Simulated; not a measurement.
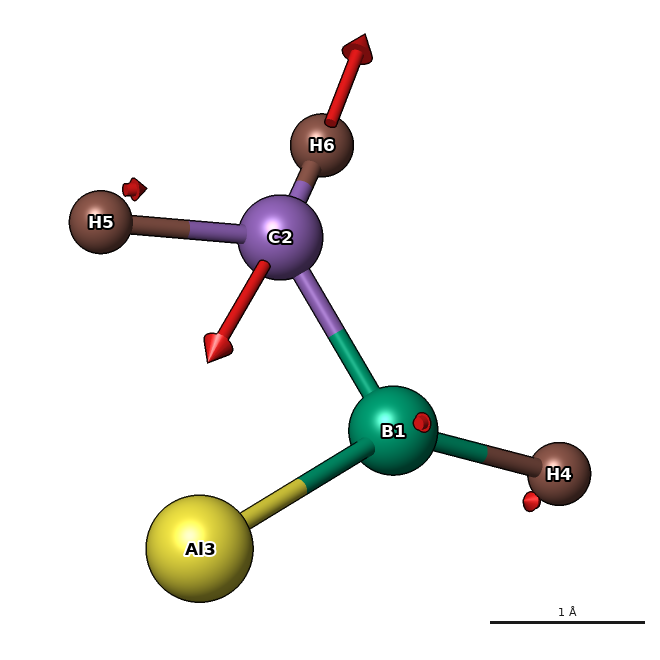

Arrows show the forces on the atoms, 0.04 Å of arrow for 1 eV/Å; forces under a tenth of the largest aren't drawn. State: neutral, doublet. Level of theory: BHLYP-D4/def2-TZVPP.

**On which atom is the force largest, and how large is it?**

On C2: 23.33 eV/Å.

**Which bond do the forces act along most?**

C2–H6, now 0.828 Å: the forces push its atoms apart, so a first step downhill lengthens it.

List the force components in the frame of the picture (x right, y up, z towards the viewer), in eV/Å.

```tsv
atom	Fx	Fy	Fz
B1	2.00	0.55	−2.54
C2	−9.38	−16.19	13.93
Al3	0.16	0.41	−0.36
H4	−2.21	0.24	2.32
H5	3.73	0.23	−1.78
H6	5.71	14.75	−11.58
```

The BHLYP-D4/def2-TZVPP run behind this (6 atoms in its input) needed 2.3 s on 4 threads (processor not recorded). The program was a development build.
